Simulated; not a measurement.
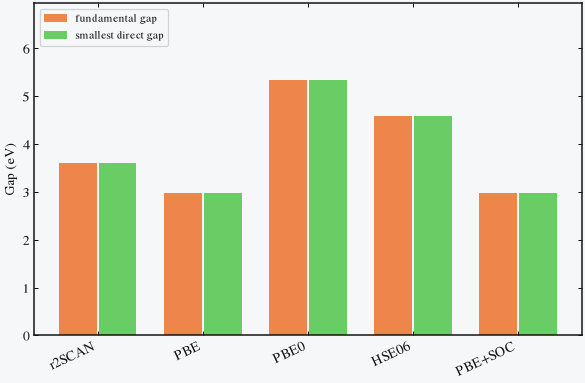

Gaps of Hf$_{3}$SiO$_{8}$, space group Pmm2, 12 atoms in the cell, tetragonal host type, at several levels of theory on one cell (plane waves and PAW; edges over the mesh and the special points).

How does the gap depend on the level, and does its kind change?

In rising order: PBE+SOC 2.97 eV, PBE 2.97 eV, r2SCAN 3.61 eV, HSE06 4.59 eV and PBE0 5.34 eV. It is direct at every level.

Run times: 5 timed runs behind this (inputs of 12 atoms) took 6.8 to 68 s of wall time each (median 21 s), on one NVIDIA H100 GPU, with 2 threads of AMD EPYC 7R13 (Zen 3). The machines were shared, and the program was a development build.
